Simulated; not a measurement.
## Single-point calculation of NaTaS$_{2}$

- system: NaTaS$_{2}$ (8 atoms in the cell)
- method: DFT PBE, scalar-relativistic, plane waves, PAW, spin-polarised

The structure was made by swapping elements on the sites of another compound; it need not be a known phase. It belongs to a series of runs on one base structure; here: NbSnS2 type (P6_3/mmc, No. 194). Figures and captions count atoms from 1; the log counts them from 0 in places.

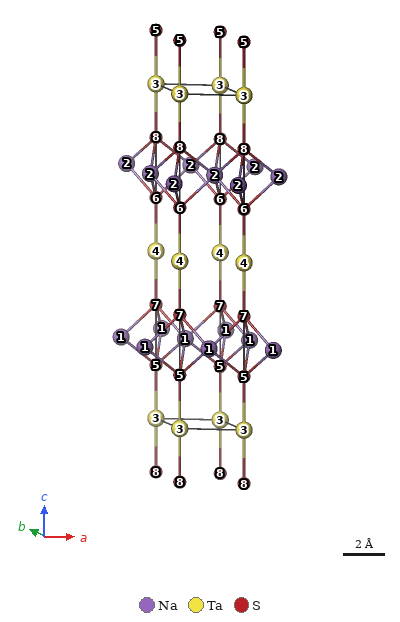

Fig. 1: The structure (ball-and-stick view of the cell of the calculation, seen slightly off an axis; bonded neighbours outside the cell are drawn too; atoms are numbered from 1 in the order of the input). An atom can appear more than once, as a periodic image. Near neighbours in the periodic cell (some may lie outside the picture): Na has 6 S at 2.41 Å; Ta has 2 S at 2.71 Å; S has 3 Na at 2.41 Å and 1 Ta at 2.71 Å.

### Input file
```yaml
crystal:
  lattice:
    - [3.2418690007, 0.0, 0.0]
    - [-1.6209345004, 2.8075409104, 0.0]
    - [0.0, 0.0, 16.940810203]
  atoms:
    - { symbol: Na, position: [0.3333333333, 0.6666666667, 0.25] }
    - { symbol: Na, position: [0.6666666667, 0.3333333333, 0.75] }
    - { symbol: Ta, position: [0.0, 0.0, 0.0], spin: 1.0 }
    - { symbol: Ta, position: [0.0, 0.0, 0.5], spin: 1.0 }
    - { symbol: S, position: [0.0, 0.0, 0.16] }
    - { symbol: S, position: [0.0, 0.0, 0.66] }
    - { symbol: S, position: [0.0, 0.0, 0.34] }
    - { symbol: S, position: [0.0, 0.0, 0.84] }
basis:
  ecutwfc: 420
kpoints:
  mp_grid: { grid: [6, 6, 1] }
hamiltonian:
  xc: pbe
scf:
  occupations: { method: gaussian, width: 0.1 }
  lower_state_search: "off"
output:
  forces: true
  stress: true
  eigenvalues: true
  populations: true
magnetization:
  spin_polarized: true
```

Run on 1 thread of AMD EPYC (Zen 5), 16 GiB of memory available, shared host.

Command:
```bash
dft run input.yaml --threads 1 --pin off --max-ram 2560MiB --backend cpu --events-out ev --progress --plain --runs-dir out
```

### Output
```
Engine: dft, x86_64-unknown-linux-gnu
Pseudopotentials: kind: paw
Pseudopotential: Na, paw, valence charge 9, recommended cutoff 420 eV (normal), Na.paw
Pseudopotential: Ta, paw, valence charge 13, recommended cutoff 420 eV (normal), Ta.paw
Pseudopotential: S, paw, valence charge 6, recommended cutoff 420 eV (normal), S.paw
Functional definition: PBE
  parameter kappa = 0.804
  parameter beta = 0.06672455060314922
  exchange = pbe_x(kappa = kappa, mu = beta*pi^2/3)
  correlation = pbe_c(beta = beta)
Crystal: 8 atoms, lattice volume = 154.190 Å³
Basis set: ecut = 420 eV, 3093 PW (Γ), exchange–correlation on 48×48×240 points (8 copies of the dense FFT grid, shifted against one another)
Bands: 43, of which v1, the nominal top of the filled ones, is band 34 counted from 1 (33 counted from 0)
Symmetry: 24 space group operations
Space group: P63/mmc (ITA 194), of the structure as read, at distance tolerance 5.4e-5 Å
Magnetic group: BNS 194.263 (UNI 1493), of the structure as read, at distance tolerance 5.4e-5 Å
k-points: 7 of 36
Non-local potential: Na, projectors of the file, l = 0: 3, l = 1: 2, l = 2: 1
Non-local potential: Ta, projectors of the file, l = 0: 3, l = 1: 2, l = 2: 2, l = 3: 1
Non-local potential: S, projectors of the file, l = 0: 2, l = 1: 2, l = 2: 2
PAW form: soft (Blöchl's): semilocal exchange-correlation on the pseudo side does not see the compensation charge
PAW one-centre angular grid: Na, 110 points (default); XC on 64 Gauss nodes
PAW one-centre angular grid: Ta, 590 points (default); XC on 64 Gauss nodes
PAW one-centre angular grid: S, 110 points (default); XC on 64 Gauss nodes
Initial density: superposition of atomic densities (chi_scale 0.1, normalization cell, long waves kept (reshape's long-wave potential 0.40 eV rms))
Starting moments: Σ|m| = 2 μB on 2 of 8 sites
Initial wavefunctions: pseudopotential atomic-orbital guess
Functional: x = pbe(κ = 0.804, μ = 0.2195149727645171), c = pbe(β = 0.06672455060314922)
SCF iter   1: F=—  HF=-26442.781292 eV  |F-HF|=—  |Δ(HF+E_count)|=         —  Δρ=4.40e-2 (↑3.09e-2 ↓4.40e-2)  dr2=3.10e1  dr2_m=4.16e-1  M=0.988 μB ∫|m|=1.005 μB  β_m=0.30  ethr=3.10e-3  ⟨swp⟩=5.9  Hψ=2435  notcnv=0
preconditioner: auto → Kerker (q_TF=auto, 2.380 Å⁻¹)  [metal: Δε(μ)=0.024 eV  Ē_g=5.695 eV  σ=0.100 eV  W_gap=0.14  n_scr=42 (ndim 8)  ℏωp=17.9 eV  f_vac=0.000  D(μ)=9.62/eV (n_scr^D=96)]
spin=Collinear: Kerker preconditioning applied to the charge; magnetization (m = ρ↑ − ρ↓) channel mixes plain (no charge-response kernel on spin).
SCF iter   2: F=—  HF=-26440.986263 eV  |F-HF|=—  |Δ(HF+E_count)|=    1.80e0  Δρ=1.98e-2 (↑1.98e-2 ↓1.78e-2)  dr2=1.49e0  dr2_m=1.75e-1  M=1.428 μB ∫|m|=1.451 μB  β_m=0.30  ethr=3.10e-3  ⟨swp⟩=2.9  Hψ=1146  notcnv=0  defer=27
SCF iter   3: F=—  HF=-26440.774093 eV  |F-HF|=—  |Δ(HF+E_count)|=   2.12e-1  Δρ=1.39e-2 (↑1.39e-2 ↓1.23e-2)  dr2=7.48e-1  dr2_m=9.03e-2  M=1.402 μB ∫|m|=1.426 μB  β_m=0.30  ethr=2.19e-3  ⟨swp⟩=1.0  Hψ=612  notcnv=0  defer=27
SCF iter   4: F=—  HF=-26440.588850 eV  |F-HF|=—  |Δ(HF+E_count)|=   1.85e-1  Δρ=7.34e-3 (↑6.59e-3 ↓7.34e-3)  dr2=4.03e-2  dr2_m=5.34e-2  M=1.165 μB ∫|m|=1.197 μB  β_m=0.30  ethr=1.10e-3  ⟨swp⟩=2.7  Hψ=1179  notcnv=0  defer=31
SCF iter   5: F=—  HF=-26440.586184 eV  |F-HF|=—  |Δ(HF+E_count)|=   2.67e-3  Δρ=4.84e-3 (↑4.74e-3 ↓4.84e-3)  dr2=1.83e-2  dr2_m=2.91e-2  M=1.134 μB ∫|m|=1.167 μB  β_m=0.30  ethr=5.92e-5  ⟨swp⟩=2.0  Hψ=805  notcnv=0  defer=31
SCF iter   6: F=—  HF=-26440.590389 eV  |F-HF|=—  |Δ(HF+E_count)|=   4.21e-3  Δρ=3.49e-3 (↑3.46e-3 ↓3.49e-3)  dr2=2.62e-3  dr2_m=1.61e-2  M=1.101 μB ∫|m|=1.135 μB  β_m=0.30  ethr=2.70e-5  ⟨swp⟩=2.1  Hψ=962  notcnv=0  defer=31
Mixer restart at iter 6: flushing history
spin-set hold released at iteration 6 (site moments contracting): the magnetisation degrees of freedom join the quasi-Newton model from the next iteration; the mixer history was flushed
SCF iter   7: F=—  HF=-26440.592589 eV  |F-HF|=—  |Δ(HF+E_count)|=   2.20e-3  Δρ=2.63e-3 (↑2.63e-3 ↓2.61e-3)  dr2=1.69e-3  dr2_m=9.24e-3  M=1.070 μB ∫|m|=1.104 μB  β_m=0.65  ethr=3.85e-6  ⟨swp⟩=2.0  Hψ=878  notcnv=0  defer=31
SCF iter   8: F=—  HF=-26440.597570 eV  |F-HF|=—  |Δ(HF+E_count)|=   4.98e-3  Δρ=8.06e-4 (↑4.31e-4 ↓8.06e-4)  dr2=2.36e-3  dr2_m=4.61e-4  M=0.951 μB ∫|m|=0.983 μB  β_m=0.71  ethr=2.49e-6  ⟨swp⟩=2.0  Hψ=1011  notcnv=0  defer=31
SCF iter   9: F=—  HF=-26440.598282 eV  |F-HF|=—  |Δ(HF+E_count)|=   7.13e-4  Δρ=6.30e-4 (↑6.30e-4 ↓4.92e-4)  dr2=1.80e-3  dr2_m=3.94e-4  M=0.893 μB ∫|m|=0.923 μB  β_m=0.86  ethr=2.49e-6  ⟨swp⟩=1.5  Hψ=640  notcnv=0  defer=31
SCF iter  10: F=—  HF=-26440.599329 eV  |F-HF|=—  |Δ(HF+E_count)|=   1.05e-3  Δρ=5.93e-4 (↑5.93e-4 ↓4.33e-4)  dr2=1.52e-3  dr2_m=3.26e-4  M=0.826 μB ∫|m|=0.852 μB  β_m=0.61  ethr=2.49e-6  ⟨swp⟩=1.9  Hψ=690  notcnv=0  defer=31
SCF iter  11: F=—  HF=-26440.600411 eV  |F-HF|=—  |Δ(HF+E_count)|=   1.08e-3  Δρ=2.78e-4 (↑2.78e-4 ↓1.38e-4)  dr2=6.46e-4  dr2_m=4.86e-5  M=0.725 μB ∫|m|=0.742 μB  β_m=0.96  ethr=2.24e-6  ⟨swp⟩=2.1  Hψ=880  notcnv=0  defer=31
SCF iter  12: F=—  HF=-26440.600564 eV  |F-HF|=—  |Δ(HF+E_count)|=   1.52e-4  Δρ=1.25e-4 (↑1.25e-4 ↓6.16e-5)  dr2=1.08e-4  dr2_m=1.05e-5  M=0.693 μB ∫|m|=0.705 μB  β_m=0.98  ethr=9.51e-7  ⟨swp⟩=1.4  Hψ=651  notcnv=0  defer=31
SCF iter  13: F=—  HF=-26440.600592 eV  |F-HF|=—  |Δ(HF+E_count)|=   2.80e-5  Δρ=3.67e-5 (↑3.67e-5 ↓2.62e-5)  dr2=4.57e-6  dr2_m=1.26e-6  M=0.684 μB ∫|m|=0.693 μB  β_m=0.99  ethr=1.58e-7  ⟨swp⟩=1.6  Hψ=659  notcnv=0  defer=29
SCF iter  14: F=—  HF=-26440.600501 eV  |F-HF|=—  |Δ(HF+E_count)|=   9.12e-5  Δρ=2.42e-5 (↑1.72e-5 ↓2.42e-5)  dr2=5.34e-7  dr2_m=5.24e-7  M=0.676 μB ∫|m|=0.685 μB  β_m=1.00  ethr=6.72e-9  ⟨swp⟩=2.1  Hψ=1053  notcnv=0  defer=29
SCF iter  15: F=—  HF=-26440.600502 eV  |F-HF|=—  |Δ(HF+E_count)|=   1.18e-6  Δρ=1.20e-5 (↑5.95e-6 ↓1.20e-5)  dr2=1.07e-7  dr2_m=9.54e-8  M=0.681 μB ∫|m|=0.690 μB  β_m=1.00  ethr=7.85e-10  ⟨swp⟩=2.1  Hψ=1056  notcnv=0  defer=29
iter 16 did not close the SCF: its close was put off for a magnetic moment that had not settled (scf_convergence_deferred on its scf_iter line)
SCF iter  16: F=-26440.600502 eV  HF=-26440.600502 eV  |F-HF|=2.55e-8  |Δ(HF+E_count)|=   2.92e-7  Δρ=5.03e-6 (↑3.29e-6 ↓5.03e-6)  dr2=1.14e-8  dr2_m=2.37e-8  M=0.682 μB ∫|m|=0.691 μB  β_m=1.00  ethr=1.47e-10  ⟨swp⟩=8.9  Hψ=2173  notcnv=0
iter 17 did not close the SCF: its close was put off for a magnetic moment that had not settled (scf_convergence_deferred on its scf_iter line)
SCF iter  17: F=-26440.600502 eV  HF=-26440.600502 eV  |F-HF|=1.40e-8  |Δ(HF+E_count)|=   6.91e-8  Δρ=3.07e-6 (↑1.26e-6 ↓3.07e-6)  dr2=2.65e-8  dr2_m=6.05e-9  M=0.684 μB ∫|m|=0.692 μB  β_m=1.00  ethr=1.67e-11  ⟨swp⟩=1.7  Hψ=1930  notcnv=0
iter 18 did not close the SCF: its close was put off for a magnetic moment that had not settled (scf_convergence_deferred on its scf_iter line)
SCF iter  18: F=-26440.600502 eV  HF=-26440.600502 eV  |F-HF|=5.82e-9  |Δ(HF+E_count)|=   1.67e-8  Δρ=1.01e-6 (↑1.01e-6 ↓3.55e-7)  dr2=7.71e-9  dr2_m=4.13e-10  M=0.683 μB ∫|m|=0.692 μB  β_m=1.00  ethr=1.67e-11  ⟨swp⟩=1.7  Hψ=1738  notcnv=0
SCF iter  19: F=-26440.600502 eV  HF=-26440.600502 eV  |F-HF|=2.47e-10  |Δ(HF+E_count)|=   1.43e-9  Δρ=2.70e-7 (↑1.88e-7 ↓2.70e-7)  dr2=3.91e-10  dr2_m=4.33e-11  M=0.683 μB ∫|m|=0.692 μB  ethr=1.13e-11  ⟨swp⟩=1.4  Hψ=1402  notcnv=0
SCF 1 converged in 19 iterations: F = -26440.600502 eV  dr2 = 3.91e-10
  greatest PAW one-centre occupation: 1.000 electrons in one spin orbital (limit 2), on the Na atom at site 1 (counted from 0), in its partial waves of l = 1
```

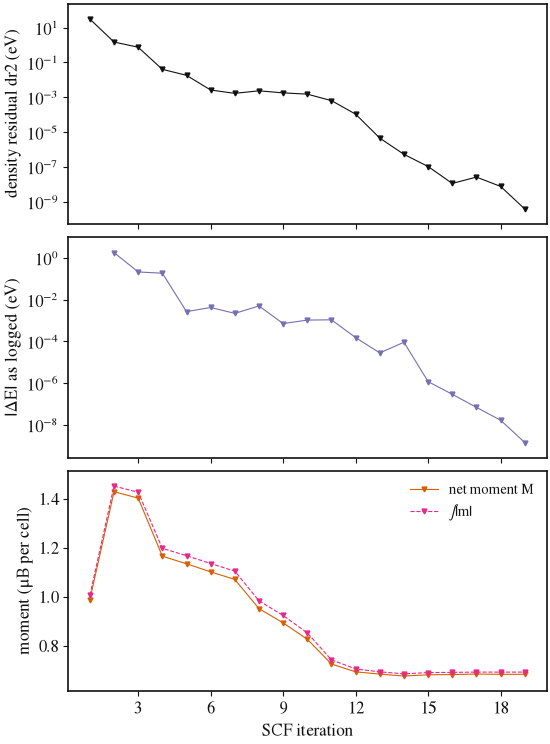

Fig. 2: Convergence of the self-consistent field: density residual dr2, size of the energy change and magnetic moment against the SCF iteration. The residual comes down, with one marked jump up, by a factor of about 2.5, at step 17. The net moment goes from 1.0 to 0.7 μB per cell.

```
SCF converged after 19 iterations
Magnetization: 0.6835 μB (34.3417 up, 33.6583 down)
Absolute magnetization: 0.6918 μB (∫|ρ↑−ρ↓|, with the PAW one-centre terms)
Spin contamination: 0.0348 ħ² per cell (⟨S²⟩ above its minimum at these occupations)
Per-site moments (μB) at R_I (Å): [(0.001059926426218536, 0.9958151311071219), (0.0010599264262184929, 0.9958151311071219), (0.1636403899706544, 1.1180934733980001), (0.1636403899706543, 1.1180934733980001), (0.008011035943064914, 0.9958151311071219), (0.008011035943064878, 0.9958151311071223), (0.008011035943064855, 0.9958151311071219), (0.008011035943064852, 0.9958151311071219)]
Free energy (F): -26440.600502 eV
Harris-Foulkes:  -26440.600502 eV  (|F-HF|=2.47e-10)
Internal energy: -26440.544631 eV  (E = F + TS)
E sigma→0 (E₀):  -26440.572567 eV
Entropy (-TS):   -0.055871 eV (-6.984 meV/atom)
Fermi energy:    8.251848 eV
--- Per-component energies (eV) ---
  E_band       = -758.457751
  E_kinetic    = 1389.018978
  E_local      = -4639.578801  (includes V_loc(G=0)·N_el)
  E_nonlocal   = 374.407544
  E_hartree    = 1642.907033
  E_xc         = -896.771606
  E_vxc        = -849.397739  (∫ρ·V_xc dr)
  E_paw        = -19716.933165  (= ΣΔE_a)
  E_vpaw       = -318.722651  (= ΣTr[D̂ρ^β])
  E_aug_tail   = 0.000204  (compensation charges beyond the density's cutoff)
  E_ewald      = -4593.594817
  E_smearing   = -0.055871  (= −TS)
  E_closure    = 0.000000  (closes the sum)
  Σ components = -26440.600502   (vs F -26440.600502, Δ=0.00e0)
--- Forces (eV/Å), atoms counted from 1 ---
  atom   1  Na     0.00000000     0.00000000     0.00000000
  atom   2  Na    -0.00000000     0.00000000     0.00000000
  atom   3  Ta     0.00000000     0.00000000     0.00000000
  atom   4  Ta    -0.00000000     0.00000000     0.00000000
  atom   5  S      0.00000000     0.00000000    -5.17515588
  atom   6  S     -0.00000000     0.00000000    -5.17515588
  atom   7  S      0.00000000     0.00000000     5.17515588
  atom   8  S     -0.00000000    -0.00000000     5.17515588
  max |Σ_I F_I| component: 1.85e-17 eV/Å
--- Stress (GPa, compression-positive) ---
        6.451324       0.000000       0.000000
        0.000000       6.451324       0.000000
        0.000000       0.000000      -6.893916
  P = ⅓ Tr σ = 2.0029 GPa (20.029 kbar)
--- Band table (eV; the first three rows and the last of 14) ---
  k-point 0 ↑: bands = ["-60.5794", "-60.5794", "-42.0772", "-42.0772", "-27.0345", "-27.0345", "-26.7707", "-26.7707", "-26.7707", "-26.7707", "-14.1019", "-14.1018", "-14.0002", "-14.0002", "-14.0002", "-14.0002", "-4.9685", "-4.8690", "-4.1777", "-4.0280", "2.2700", "2.9001", "3.8864", "4.4219", "5.6621", "6.1639", "8.5469", "8.5469", "8.5469", "8.5469", "8.7824", "8.7824", "9.0266", "9.0266", "9.0578", "9.0578", "9.3963", "9.3963", "10.7157", "10.8798", "10.8798", "11.0067", "11.0067"]
  k-point 1 ↑: bands = ["-60.5749", "-60.5749", "-42.0743", "-42.0743", "-27.0244", "-27.0244", "-26.8514", "-26.8514", "-26.7902", "-26.7902", "-14.0851", "-14.0850", "-14.0504", "-14.0504", "-14.0095", "-14.0095", "-4.6416", "-4.5436", "-3.9178", "-3.7747", "2.8133", "3.5810", "4.1833", "4.9016", "5.9109", "6.2707", "7.2208", "7.4667", "7.7254", "7.8368", "8.0805", "8.2180", "8.4757", "8.6900", "8.7260", "8.9717", "9.2129", "9.2631", "9.7466", "10.0743", "10.7073", "10.8218", "10.9263"]
  k-point 2 ↑: bands = ["-60.5661", "-60.5661", "-42.0685", "-42.0685", "-27.0098", "-27.0098", "-27.0042", "-27.0042", "-26.8290", "-26.8290", "-14.1473", "-14.1473", "-14.0517", "-14.0517", "-14.0280", "-14.0280", "-3.8675", "-3.7694", "-3.2980", "-3.1635", "3.8799", "4.7387", "4.8369", "4.9751", "5.0829", "5.2956", "5.7012", "5.8679", "6.3035", "7.0165", "7.9532", "8.1607", "8.1865", "8.1886", "8.3094", "8.3125", "8.4547", "8.7353", "10.3889", "10.4870", "10.8193", "10.8228", "11.3700"]
  k-point 6 ↓: bands = ["-60.4765", "-60.4765", "-42.0634", "-42.0634", "-26.9246", "-26.9246", "-26.8549", "-26.8549", "-26.8549", "-26.8549", "-14.1549", "-14.1548", "-14.1029", "-14.1029", "-14.0264", "-14.0264", "-3.1444", "-3.0426", "-2.7055", "-2.5729", "4.7602", "4.9912", "4.9912", "5.1172", "5.1172", "5.3975", "5.3975", "5.6519", "5.6519", "5.7071", "6.1734", "7.6734", "7.9471", "7.9471", "8.0406", "8.0406", "8.6483", "8.6483", "8.8870", "8.8870", "11.4485", "12.0731", "13.5814"]
--- Löwdin populations: 8 sites ---
  site symbol       q [e]    m [muB]
     0     Na      8.3636     0.0002
     1     Na      8.3636     0.0002
     2     Ta     12.5310     0.3006
     3     Ta     12.5310     0.3006
     4      S      6.4608     0.0095
     5      S      6.4608     0.0095
     6      S      6.4608     0.0095
     7      S      6.4608     0.0095
  spilling = 0.005403 (of n_electrons = 68.000000)
```

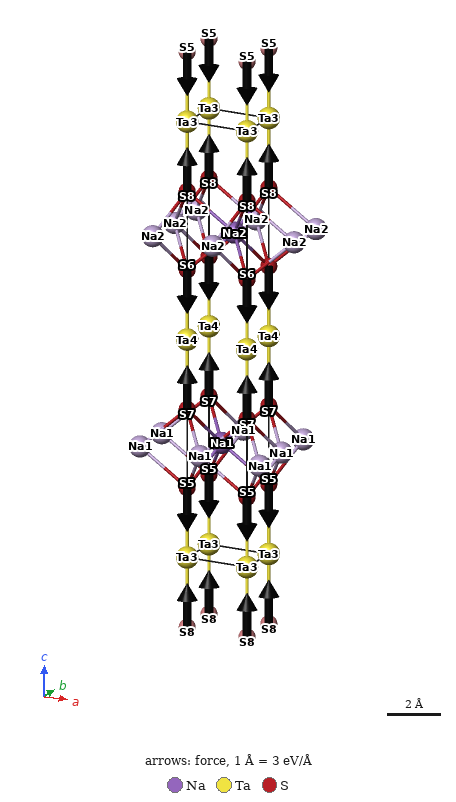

Fig. 3: Forces on the atoms as black arrows (ball-and-stick view of the cell of the calculation, seen slightly off an axis; neighbours outside the cell are drawn fainter; atoms are numbered from 1 in the order of the input). The largest act on all 4 S atoms (5.18 eV/Å). The geometry is not a stationary point of this energy.

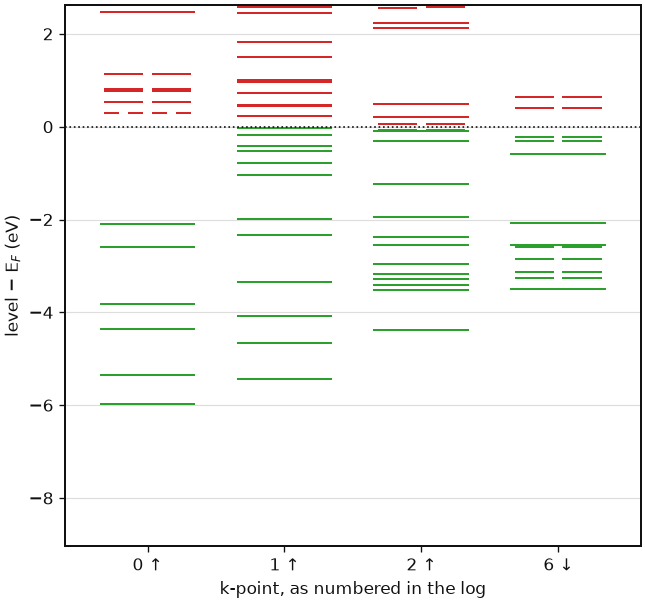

Fig. 4: Kohn–Sham levels near the Fermi level (dotted) at the few k-points that the log prints; levels within 0.02 eV of each other stand side by side. The system is metallic on the full mesh.

### Key numbers

```tsv
quantity	value
outcome	converged
space group (tolerance 0.01 Å)	P6₃/mmc (194)
electrons treated	68
free energy	−26440.6005 eV
Fermi energy	8.252 eV
gap on the k-point mesh	none (metallic)
net moment of the cell	0.68 μB
integrated absolute moment	0.69 μB
pressure	2.00 GPa
largest force (length of the vector)	5.175 eV/Å
wall time	4 s
peak memory	0.52 GiB
```

### Notes

Spin–orbit coupling is left out, which matters for Ta.
